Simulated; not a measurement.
# YbIn5Co (P4/mmm): the equilibrium volume, part 2 of 2

At what volume is YbIn5Co (P4/mmm) free of pressure? The cell was built by placing the elements on the sites of a structure type; the runs don't test whether it is the stable form.

DFT PBEsol, scalar-relativistic, plane waves, PAW. Earlier steps stand in the parts before.

## 3. Relaxing cell and atoms

input.yaml reads:

```yaml
crystal:
  lattice:
    - [4.58848083, 0.0, 0.0]
    - [0.0, 4.58848083, 0.0]
    - [0.0, 0.0, 7.41115457]
  atoms:
    - { symbol: Yb, position: [0.0, 0.0, 0.0] }
    - { symbol: Co, position: [0.0, 0.0, 0.5] }
    - { symbol: In, position: [0.5, 0.5, 0.0] }
    - { symbol: In, position: [0.0, 0.5, 0.312] }
    - { symbol: In, position: [0.0, 0.5, 0.688] }
    - { symbol: In, position: [0.5, 0.0, 0.688] }
    - { symbol: In, position: [0.5, 0.0, 0.312] }
basis:
  ecutwfc: 420
kpoints:
  mp_grid: { grid: [8, 8, 4] }
hamiltonian:
  xc: pbesol
scf:
  occupations: { method: gaussian, width: 0.05 }
output:
  forces: true
  stress: true
  eigenvalues: true
  write_density: true
  write_potential: true
  elf: true
  volumetric_format: npy
relax:
  adjacent_minimum: "off"
  f_tol: 0.005
  max_steps: 80
  cell: { stress_tol: 0.05 }
```

Run with:

```
$ dft run input.yaml --threads 8 --pin off --max-ram 14336MiB --backend cpu --events-out ev --progress --plain --runs-dir out
```

The log of the run:

```text
Warning: RAYON_NUM_THREADS=8 ignored (pool sized by the plan → 8); use --threads N
Engine: dft, aarch64-unknown-linux-gnu
Pseudopotentials: kind: paw
Pseudopotential: Yb, paw, valence charge 24, recommended cutoff 420 eV (normal), Yb.paw
Pseudopotential: Co, paw, valence charge 17, recommended cutoff 420 eV (normal), Co.paw
Pseudopotential: In, paw, valence charge 13, recommended cutoff 420 eV (normal), In.paw
Functional definition: PBEsol
  exchange = pbesol_x
  correlation = pbesol_c
Crystal: 7 atoms, lattice volume = 156.036 Å³
Basis set: ecut = 420 eV, 3057 PW (Γ), exchange–correlation on 64×64×100 points (8 copies of the dense FFT grid, shifted against one another)
Bands: 64, of which v1, the nominal top of the filled ones, is band 53 counted from 1 (52 counted from 0)
Symmetry: 16 space group operations
Space group: P4/mmm (ITA 123), of the structure as read, at distance tolerance 5.4e-5 Å
k-points: 45 of 256
Non-local potential: Yb, projectors of the file, l = 0: 3, l = 1: 2, l = 2: 2, l = 3: 3
Non-local potential: Co, projectors of the file, l = 0: 3, l = 1: 2, l = 2: 3, l = 3: 1
Non-local potential: In, projectors of the file, l = 0: 2, l = 1: 2, l = 2: 2, l = 3: 2
PAW form: soft (Blöchl's): semilocal exchange-correlation on the pseudo side does not see the compensation charge
PAW frozen core: Yb, regenerated for the run's functional, and the local potential with it (the file was generated under x = pbe(κ = 0.804, μ = 0.2195149727645171), c = pbe(β = 0.06672455060314922))
PAW frozen core: Co, regenerated for the run's functional, and the local potential with it (the file was generated under x = pbe(κ = 0.804, μ = 0.2195149727645171), c = pbe(β = 0.06672455060314922))
PAW frozen core: In, regenerated for the run's functional, and the local potential with it (the file was generated under x = pbe(κ = 0.804, μ = 0.2195149727645171), c = pbe(β = 0.06672455060314922))
PAW one-centre angular grid: Yb, 590 points (default); XC on 64 Gauss nodes
PAW one-centre angular grid: Co, 590 points (default); XC on 64 Gauss nodes
PAW one-centre angular grid: In, 590 points (default); XC on 64 Gauss nodes
Initial density: superposition of atomic densities (neutral atoms: chi_scale 0, normalization atom), corrected by the library's trained network
Initial wavefunctions: pseudopotential atomic-orbital guess
Functional: x = pbesol(κ = 0.804, μ = 0.12345679012345678), c = pbesol(β = 0.046)
SCF iter   1: F=—  HF=-46398.347548 eV  |F-HF|=—  |Δ(HF+E_count)|=         —  Δρ=1.72e-2  dr2=4.48e-1  ethr=1.77e-3  ⟨swp⟩=6.7  Hψ=12370  notcnv=0  defer=25
preconditioner: auto → Kerker (q_TF=auto, 2.558 Å⁻¹)  [metal: Δε(μ)=0.040 eV  Ē_g=12.876 eV  σ=0.050 eV  W_gap=0.41  n_scr=38 (ndim 8)  ℏωp=29.1 eV  f_vac=0.009  D(μ)=3.87/eV (n_scr^D=28)]
SCF iter   2: F=—  HF=-46398.327299 eV  |F-HF|=—  |Δ(HF+E_count)|=   2.02e-2  Δρ=7.10e-3  dr2=9.03e-2  ethr=4.23e-4  ⟨swp⟩=2.1  Hψ=4014  notcnv=0  defer=110
SCF iter   3: F=—  HF=-46398.322645 eV  |F-HF|=—  |Δ(HF+E_count)|=   4.65e-3  Δρ=7.89e-4  dr2=2.97e-3  ethr=8.52e-5  ⟨swp⟩=1.9  Hψ=3190  notcnv=0  defer=149
SCF iter   4: F=—  HF=-46398.322455 eV  |F-HF|=—  |Δ(HF+E_count)|=   1.91e-4  Δρ=2.45e-4  dr2=2.21e-4  ethr=2.81e-6  ⟨swp⟩=2.0  Hψ=4456  notcnv=0  defer=149
SCF iter   5: F=—  HF=-46398.322421 eV  |F-HF|=—  |Δ(HF+E_count)|=   3.34e-5  Δρ=1.31e-4  dr2=3.58e-5  ethr=2.09e-7  ⟨swp⟩=2.0  Hψ=4876  notcnv=0  defer=149
SCF iter   6: F=—  HF=-46398.322393 eV  |F-HF|=—  |Δ(HF+E_count)|=   2.82e-5  Δρ=5.47e-5  dr2=8.31e-6  ethr=3.37e-8  ⟨swp⟩=2.0  Hψ=4806  notcnv=0  defer=149
SCF iter   7: F=—  HF=-46398.322392 eV  |F-HF|=—  |Δ(HF+E_count)|=   1.16e-6  Δρ=1.16e-5  dr2=4.29e-7  ethr=7.84e-9  ⟨swp⟩=2.0  Hψ=3575  notcnv=0  defer=149
SCF iter   8: F=-46398.322392 eV  HF=-46398.322392 eV  |F-HF|=5.14e-8  |Δ(HF+E_count)|=   1.37e-8  Δρ=6.35e-6  dr2=8.58e-8  ethr=9.43e-11  ⟨swp⟩=15.7  Hψ=26229  notcnv=0
SCF 1 converged in 8 iterations: F = -46398.322392 eV  dr2 = 8.58e-8
relax step   1: F+E_penalty+E_count = -46398.32239188 eV  Δ(F+E_penalty+E_count) = +0.000e0 eV  max|allowed force component| = 5.575e-1 eV/Å  Δτ_max = 0.0000 Å  P = -2.134 GPa  Ω = 156.036 Å³  (8 SCF iters, dr2 threshold 1.00e-7 eV, accepted)
Crystal: 7 atoms, lattice volume = 145.511 Å³
Basis set: ecut = 420 eV, 2881 PW (Γ), exchange–correlation on 64×64×100 points (8 copies of the dense FFT grid, shifted against one another)
Initial density: handed on by an earlier stage of this run
Initial wavefunctions: those handed on with the density
iter 1 solved again at ethr=2.22e-4 eV; its pass at ethr=3.10e-3 eV (dr2=2.35e-1 eV) is discarded
SCF iter   1: F=—  HF=-46398.405828 eV  |F-HF|=—  |Δ(HF+E_count)|=         —  Δρ=1.03e-2  dr2=2.36e-1  ethr=2.22e-4  ⟨swp⟩=2.6  Hψ=19353  notcnv=0
preconditioner: auto → Resta (q_TF=auto, 2.588 Å⁻¹)  ε∞=6.3  [insulator: Δε(μ)=0.068 eV  Ē_g=13.056 eV  σ=0.050 eV  W_gap=0.66  n_scr=38 (ndim 8)  ℏωp=30.2 eV  f_vac=0.008  D(μ)=1.98/eV (n_scr^D=6)  ε∞_Penn≈6.3]
SCF iter   2: F=—  HF=-46398.361046 eV  |F-HF|=—  |Δ(HF+E_count)|=   4.48e-2  Δρ=4.52e-3  dr2=5.49e-2  ethr=2.22e-4  ⟨swp⟩=3.9  Hψ=4357  notcnv=0
SCF iter   3: F=—  HF=-46398.357164 eV  |F-HF|=—  |Δ(HF+E_count)|=   3.88e-3  Δρ=1.57e-3  dr2=3.47e-3  ethr=5.18e-5  ⟨swp⟩=2.3  Hψ=5626  notcnv=0
SCF iter   4: F=—  HF=-46398.356181 eV  |F-HF|=—  |Δ(HF+E_count)|=   9.83e-4  Δρ=4.90e-4  dr2=3.52e-4  ethr=3.28e-6  ⟨swp⟩=2.0  Hψ=4882  notcnv=0
SCF iter   5: F=—  HF=-46398.356063 eV  |F-HF|=—  |Δ(HF+E_count)|=   1.18e-4  Δρ=2.11e-4  dr2=5.73e-5  ethr=3.32e-7  ⟨swp⟩=2.0  Hψ=5229  notcnv=0
SCF iter   6: F=—  HF=-46398.356057 eV  |F-HF|=—  |Δ(HF+E_count)|=   6.58e-6  Δρ=4.60e-5  dr2=2.41e-6  ethr=5.41e-8  ⟨swp⟩=2.3  Hψ=4490  notcnv=0
SCF iter   7: F=-46398.356057 eV  HF=-46398.356057 eV  |F-HF|=1.62e-7  |Δ(HF+E_count)|=   1.52e-7  Δρ=9.99e-6  dr2=1.28e-7  ethr=6.60e-10  ⟨swp⟩=16.0  Hψ=35090  notcnv=0
SCF 2 converged in 7 iterations: F = -46398.356057 eV  dr2 = 1.28e-7
relax step   2: F+E_penalty+E_count = -46398.35605652 eV  Δ(F+E_penalty+E_count) = -3.366e-2 eV  max|allowed force component| = 5.490e-1 eV/Å  Δτ_max = 0.1045 Å  P = +1.660 GPa  Ω = 145.511 Å³  energy of the carried Pulay correction = +3.523e-3 eV  (7 SCF iters, dr2 threshold 7.00e-7 eV, accepted)
Crystal: 7 atoms, lattice volume = 148.542 Å³
Basis set: ecut = 420 eV, 2945 PW (Γ), exchange–correlation on 64×64×100 points (8 copies of the dense FFT grid, shifted against one another)
iter 1 solved again at ethr=1.04e-4 eV; its pass at ethr=3.10e-3 eV (dr2=1.11e-1 eV) is discarded
SCF iter   1: F=—  HF=-46398.453164 eV  |F-HF|=—  |Δ(HF+E_count)|=         —  Δρ=6.61e-3  dr2=1.12e-1  ethr=1.04e-4  ⟨swp⟩=2.6  Hψ=16396  notcnv=0
preconditioner: auto → Kerker (q_TF=auto, 2.579 Å⁻¹)  [metal: Δε(μ)=0.017 eV  Ē_g=13.109 eV  σ=0.050 eV  W_gap=0.20  n_scr=38 (ndim 8)  ℏωp=29.9 eV  f_vac=0.008  D(μ)=3.08/eV (n_scr^D=16)]
SCF iter   2: F=—  HF=-46398.445633 eV  |F-HF|=—  |Δ(HF+E_count)|=   7.53e-3  Δρ=3.39e-3  dr2=4.68e-2  ethr=1.04e-4  ⟨swp⟩=1.3  Hψ=2949  notcnv=0
SCF iter   3: F=—  HF=-46398.441542 eV  |F-HF|=—  |Δ(HF+E_count)|=   4.09e-3  Δρ=6.08e-4  dr2=2.11e-3  ethr=4.41e-5  ⟨swp⟩=2.2  Hψ=4115  notcnv=0
SCF iter   4: F=—  HF=-46398.441458 eV  |F-HF|=—  |Δ(HF+E_count)|=   8.34e-5  Δρ=1.80e-4  dr2=9.62e-5  ethr=1.99e-6  ⟨swp⟩=2.4  Hψ=4914  notcnv=0
SCF iter   5: F=—  HF=-46398.441376 eV  |F-HF|=—  |Δ(HF+E_count)|=   8.20e-5  Δρ=9.28e-5  dr2=3.36e-5  ethr=9.08e-8  ⟨swp⟩=2.1  Hψ=5173  notcnv=0
SCF iter   6: F=—  HF=-46398.441372 eV  |F-HF|=—  |Δ(HF+E_count)|=   4.67e-6  Δρ=5.54e-5  dr2=7.57e-6  ethr=3.17e-8  ⟨swp⟩=2.0  Hψ=4070  notcnv=0
SCF iter   7: F=—  HF=-46398.441371 eV  |F-HF|=—  |Δ(HF+E_count)|=   6.19e-7  Δρ=2.64e-5  dr2=1.55e-6  ethr=7.14e-9  ⟨swp⟩=1.8  Hψ=3643  notcnv=0
SCF iter   8: F=-46398.441371 eV  HF=-46398.441371 eV  |F-HF|=6.42e-8  |Δ(HF+E_count)|=   1.51e-7  Δρ=8.88e-6  dr2=1.80e-7  ethr=6.60e-10  ⟨swp⟩=13.6  Hψ=29135  notcnv=0
SCF 3 converged in 8 iterations: F = -46398.441371 eV  dr2 = 1.80e-7
  Residual-converged pass: ⟨swp⟩=1.1  Hψ=3064  notcnv=0  max |occ|·‖R‖ = 7.0e-9 eV (tolerance 1.0e-8 eV)  dr2=1.80e-7  dr2_onsite=5.92e-8  max |Δocc| = 2.0e-11
relax step   3: F+E_penalty+E_count = -46398.44137096 eV  Δ(F+E_penalty+E_count) = -8.531e-2 eV  max|allowed force component| = 5.134e-2 eV/Å  Δτ_max = 0.0550 Å  P = +0.499 GPa  Ω = 148.542 Å³  energy of the carried Pulay correction = +2.483e-3 eV  (8 SCF iters, dr2 threshold 7.00e-7 eV, accepted)
[... 12 lines left out ...]
relax step   4: F+E_penalty+E_count = -46398.44276730 eV  Δ(F+E_penalty+E_count) = -1.396e-3 eV  max|allowed force component| = 2.122e-2 eV/Å  Δτ_max = 0.0045 Å  P = -0.064 GPa  Ω = 149.555 Å³  energy of the carried Pulay correction = +2.140e-3 eV  (7 SCF iters, dr2 threshold 7.00e-7 eV, accepted)
[... 10 lines left out ...]
relax step   5: F+E_penalty+E_count = -46398.44296359 eV  Δ(F+E_penalty+E_count) = -1.963e-4 eV  max|allowed force component| = 2.763e-3 eV/Å  Δτ_max = 0.0020 Å  P = +0.002 GPa  Ω = 149.459 Å³  energy of the carried Pulay correction = +2.173e-3 eV  (6 SCF iters, dr2 threshold 2.81e-8 eV, accepted)
Initial wavefunctions: pseudopotential atomic-orbital guess (no wavefunctions were taken with the density)
iter 1 solved again at ethr=4.83e-8 eV; its pass at ethr=3.10e-3 eV (dr2=5.12e-5 eV) is discarded
SCF iter   1: F=—  HF=-46398.440939 eV  |F-HF|=—  |Δ(HF+E_count)|=         —  Δρ=1.04e-4  dr2=2.57e-6  ethr=4.83e-8  ⟨swp⟩=4.0  Hψ=22642  notcnv=0
preconditioner: auto → Kerker (q_TF=auto, 2.576 Å⁻¹)  [metal: Δε(μ)=0.020 eV  Ē_g=13.050 eV  σ=0.050 eV  W_gap=0.22  n_scr=38 (ndim 8)  ℏωp=29.8 eV  f_vac=0.009  D(μ)=3.15/eV (n_scr^D=16)]
SCF iter   2: F=—  HF=-46398.440922 eV  |F-HF|=—  |Δ(HF+E_count)|=   1.68e-5  Δρ=5.59e-5  dr2=1.07e-6  ethr=2.43e-9  ⟨swp⟩=2.0  Hψ=4553  notcnv=0
SCF iter   3: F=—  HF=-46398.440922 eV  |F-HF|=—  |Δ(HF+E_count)|=   3.80e-8  Δρ=6.78e-6  dr2=5.57e-8  ethr=1.01e-9  ⟨swp⟩=2.0  Hψ=5253  notcnv=0
SCF iter   4: F=—  HF=-46398.440922 eV  |F-HF|=—  |Δ(HF+E_count)|=   1.21e-8  Δρ=2.09e-6  dr2=5.37e-9  ethr=5.25e-11  ⟨swp⟩=2.0  Hψ=5261  notcnv=0
SCF iter   5: F=—  HF=-46398.440922 eV  |F-HF|=—  |Δ(HF+E_count)|=   1.19e-9  Δρ=6.32e-7  dr2=6.06e-10  ethr=5.07e-12  ⟨swp⟩=2.0  Hψ=5133  notcnv=0
SCF iter   6: F=-46398.440922 eV  HF=-46398.440922 eV  |F-HF|=1.46e-11  |Δ(HF+E_count)|=  2.18e-11  Δρ=1.82e-7  dr2=3.88e-11  ethr=1.00e-12  ⟨swp⟩=6.6  Hψ=18218  notcnv=0
SCF 6 converged in 6 iterations: F = -46398.440922 eV  dr2 = 3.88e-11
relax step   6: F+E_penalty+E_count = -46398.44092189 eV  Δ(F+E_penalty+E_count) = +2.042e-3 eV  max|allowed force component| = 2.620e-3 eV/Å  Δτ_max = 0.0000 Å  P = -0.003 GPa  Ω = 149.459 Å³  stress off target by 2.85e-2 GPa  SCF on the basis re-selected at this cell (its energy is not comparable with the rows above)  (6 SCF iters)
basis re-selected at this cell: Δ(F+E_penalty+E_count) = +2.042e-3 eV, ΔP = -0.005 GPa vs the last step (what re-selecting the basis moved, of the pressure what is left beyond the Pulay correction that the steps carried, after the strain that the cell walked since its last selection, with what the two solves' SCF thresholds leave and, on support functions, any second-order correction that the steps lacked; it is no measure of the basis error at this ecutwfc). This SCF's stress stands 2.85e-2 GPa from its target on what of the cell is left free (relax.cell.stress_tol is 5.00e-2 GPa) and its largest allowed force component is 2.62e-3 eV/Å (relax.f_tol is 5.00e-3 eV/Å): within both
SCF converged after 6 iterations
Free energy (F): -46398.440922 eV
Harris-Foulkes:  -46398.440922 eV  (|F-HF|=1.46e-11)
Internal energy: -46398.436982 eV  (E = F + TS)
E sigma→0 (E₀):  -46398.438952 eV
Entropy (-TS):   -0.003940 eV (-0.563 meV/atom)
Fermi energy:    12.975798 eV
--- Per-component energies (eV) ---
  E_band       = -209.035013
  E_kinetic    = 2037.747956
  E_local      = -14904.385815  (includes V_loc(G=0)·N_el)
  E_nonlocal   = 2844.209971
  E_hartree    = 6304.306620
  E_xc         = -1394.985971
  E_vxc        = -916.835449  (∫ρ·V_xc dr)
  E_paw        = -29133.569974  (= ΣΔE_a)
  E_vpaw       = -1878.385473  (= ΣTr[D̂ρ^β])
  E_aug_tail   = 0.000186  (compensation charges beyond the density's cutoff)
  E_ewald      = -12154.257082
  E_core_change = 2.497126  (= ΣΔE_core)
  E_smearing   = -0.003940  (= −TS)
  E_closure    = -0.000000  (closes the sum)
  Σ components = -46398.440922   (vs F -46398.440922, Δ=0.00e0)
--- Forces (eV/Å), atoms counted from 1 ---
  atom   1  Yb    -0.00000000     0.00000000    -0.00000000
  atom   2  Co     0.00000000     0.00000000     0.00000000
  atom   3  In    -0.00000000     0.00000000     0.00000000
  atom   4  In    -0.00000000     0.00000000     0.00262012
  atom   5  In     0.00000000     0.00000000    -0.00262012
  atom   6  In    -0.00000000     0.00000000    -0.00262012
  atom   7  In     0.00000000     0.00000000     0.00262012
  max |Σ_I F_I| component: 1.39e-17 eV/Å
--- Stress (GPa, compression-positive) ---
       -0.018380       0.000000      -0.000000
        0.000000      -0.018380      -0.000000
       -0.000000      -0.000000       0.028523
  P = ⅓ Tr σ = -0.0027 GPa (-0.027 kbar)
--- Band table (eV; the first three rows and the last of 45) ---
  k-point 0: bands = ["-80.9320", "-44.4142", "-44.4142", "-44.3488", "-38.3798", "-10.7549", "-10.7365", "-10.7365", "-1.8274", "-1.7669", "-1.6959", "-1.6642", "-1.6437", "-1.6338", "-1.6338", "-1.5884", "-1.5884", "-1.5785", "-1.3975", "-1.3874", "-1.3874", "-1.3480", "-1.3432", "-1.3427", "-1.2585", "-1.2585", "-1.2127", "-1.1805", "-1.0898", "-1.0898", "-1.0211", "-1.0075", "-1.0071", "3.1725", "6.0370", "6.6020", "9.2952", "11.0518", "11.0518", "11.1853", "11.1853", "11.5804", "11.9152", "12.0707", "12.2019", "12.4749", "12.4749", "12.5092", "12.5293", "12.6104", "12.6104", "13.2957", "13.9913", "13.9913", "14.2250", "14.5930", "14.6621", "15.4137", "15.4137", "16.0963", "16.4904", "17.6530", "17.6611", "18.2844"]
  k-point 1: bands = ["-80.9320", "-44.4142", "-44.4142", "-44.3487", "-38.3798", "-10.7550", "-10.7365", "-10.7365", "-1.8015", "-1.7586", "-1.7115", "-1.7115", "-1.7060", "-1.6646", "-1.6072", "-1.6021", "-1.4861", "-1.4861", "-1.4094", "-1.3958", "-1.3884", "-1.3880", "-1.3880", "-1.2765", "-1.2460", "-1.2460", "-1.2136", "-1.2022", "-1.1266", "-1.1266", "-1.0211", "-1.0072", "-0.9818", "3.3659", "4.9542", "7.9933", "9.3383", "11.0329", "11.0329", "11.2772", "11.2772", "11.3034", "11.4675", "12.0707", "12.3571", "12.4069", "12.4605", "12.4605", "12.5293", "12.5876", "12.5876", "12.9839", "13.4759", "13.6308", "13.6308", "15.0851", "15.2443", "16.0936", "16.0936", "16.4899", "16.7283", "17.3561", "17.8124", "17.8124"]
  k-point 2: bands = ["-80.9319", "-44.4142", "-44.4142", "-44.3487", "-38.3798", "-10.7552", "-10.7365", "-10.7365", "-1.7600", "-1.7469", "-1.7469", "-1.7444", "-1.7219", "-1.6856", "-1.6208", "-1.5413", "-1.4615", "-1.4383", "-1.4383", "-1.4363", "-1.3940", "-1.3646", "-1.3646", "-1.2495", "-1.2149", "-1.2143", "-1.2105", "-1.2105", "-1.1984", "-1.1984", "-1.0211", "-1.0072", "-0.9621", "3.8301", "4.1111", "9.3870", "9.6499", "10.0016", "11.0248", "11.0248", "11.1906", "11.3705", "11.3705", "12.0707", "12.2181", "12.3943", "12.4279", "12.4279", "12.5293", "12.5630", "12.5630", "12.7111", "13.3959", "13.3959", "13.5668", "15.2960", "16.1187", "16.4895", "16.6640", "16.8090", "16.8090", "17.0322", "17.6878", "17.6878"]
  k-point 44: bands = ["-80.9319", "-44.4143", "-44.4143", "-44.3486", "-38.3792", "-10.7645", "-10.7645", "-10.7490", "-1.7112", "-1.7112", "-1.6397", "-1.6282", "-1.5518", "-1.5518", "-1.5255", "-1.5198", "-1.5198", "-1.5171", "-1.4520", "-1.3986", "-1.3986", "-1.3812", "-1.3755", "-1.3650", "-1.3650", "-1.3248", "-1.2816", "-1.1988", "-1.1988", "-1.1807", "-1.0999", "-1.0383", "-1.0383", "7.1038", "7.1038", "7.1362", "8.1613", "8.1613", "8.6293", "8.9342", "9.8051", "11.8393", "11.8393", "11.8818", "12.1161", "12.2858", "12.4727", "12.4727", "12.5251", "12.5251", "12.5364", "12.5408", "12.5408", "12.5787", "12.6119", "13.8346", "15.4100", "15.4100", "16.0652", "16.1900", "17.3882", "18.0834", "19.1894", "19.1973"]
--- Relaxed structure (5 steps of the walk, 5 accepted, 1 SCFs on fresh bases) ---
  F+E_penalty+E_count = -46398.44092189 eV   max|allowed force component| = 2.620e-3 eV/Å   (the final SCF, on the basis selected at the relaxed cell)
  cell:  # Å, volume = 149.4590 Å³
    - [4.497286103850251, 1.9697725537981833e-33, 0.0]
    - [1.9697725537981833e-33, 4.497286103850251, 0.0]
    - [0.0, 0.0, 7.389599770508316]
  atoms:
    - { symbol: Yb, position: [7.842795517349421e-34, -1.911277368939531e-34, 0.0] }
    - { symbol: Co, position: [-2.3703586977534377e-35, -2.5858458520946596e-35, 0.5] }
    - { symbol: In, position: [0.49999999999999994, 0.49999999999999994, 0.0] }
    - { symbol: In, position: [-2.704738547250751e-33, 0.49999999999999994, 0.3049851470025771] }
    - { symbol: In, position: [-1.639014033932753e-33, 0.49999999999999994, 0.6950148529974228] }
    - { symbol: In, position: [0.49999999999999994, 1.4203414173099652e-34, 0.6950148529974228] }
    - { symbol: In, position: [0.49999999999999994, -2.5858458520946596e-35, 0.3049851470025771] }
```

Wall time 34 s (8 threads of Arm Neoverse V1, shared host); peak memory 1 GiB.

Relaxation path:

```tsv
step	energy from step 1 (meV/atom)	largest force component (eV/Å)	pressure (GPa)	volume (Å³/atom)
1	0.0	0.558	-2.13	22.291
2	-4.8	0.549	1.66	20.787
3	-17.0	0.051	0.50	21.220
4	-17.2	0.021	-0.06	21.365
5	-17.2	0.003	0.00	21.351
6	-16.9	0.003	0.00	21.351
```

Step 1 is the start. Step 6 repeats the geometry before it on a plane-wave basis chosen anew for the final cell, which shifts the energy by +0.3 meV/atom.

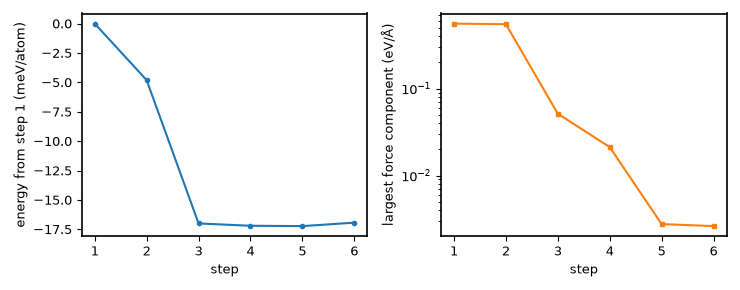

Energy (left) and largest force (right) by step.

Result: volume 21.351 Å³/atom, pressure 0.00 GPa, a metal on this mesh.

## 4. The cell, before and after

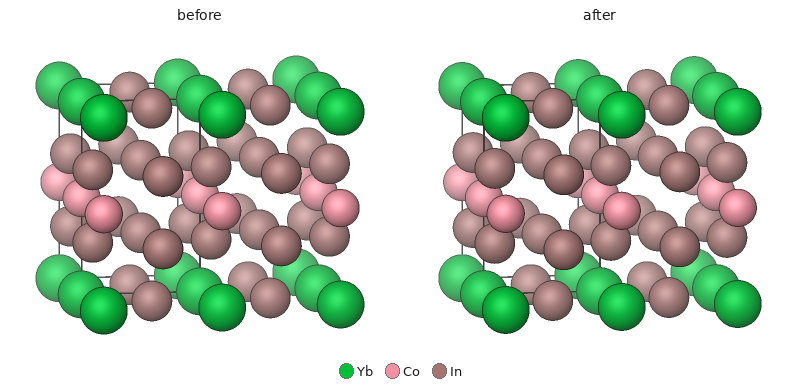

Before and after, drawn at the same scale.

How the cell compares, before and after:

| cell as typed | before | after | change |
| --- | --- | --- | --- |
| a (Å) | 4.588 | 4.497 | -2.0 % |
| b (Å) | 4.588 | 4.497 | -2.0 % |
| c (Å) | 7.411 | 7.390 | -0.3 % |
| volume (Å³/atom) | 22.291 | 21.351 | -4.2 % |
| shortest distance (Å) | 2.684 | 2.671 | -0.5 % |
| space group | P4/mmm | P4/mmm | same |

## 5. Summary of results

This closing draws on all 2 parts. Changes of volume or cell count from the first structure of part 1.

| quantity | value |
| --- | --- |
| volume | 21.351 Å³/atom |
| pressure | 0.00 GPa |
| conventional cell | a = 4.497 Å, b = 4.497 Å, c = 7.390 Å, α = 90.00°, β = 90.00°, γ = 90.00° |
| gap on the mesh | none (metal) |

**Reading.** From the first run shown, the volume went from 22.29 to 21.35 Å³/atom (-4.2 %) in 2 runs, where the pressure is zero within 0.01 GPa. Spin polarisation wasn't allowed in this run. No U acts on the 4f shell, so its levels can lie too near the Fermi level. Spin–orbit coupling is left out, though the cell holds Yb; it splits the 4f levels.
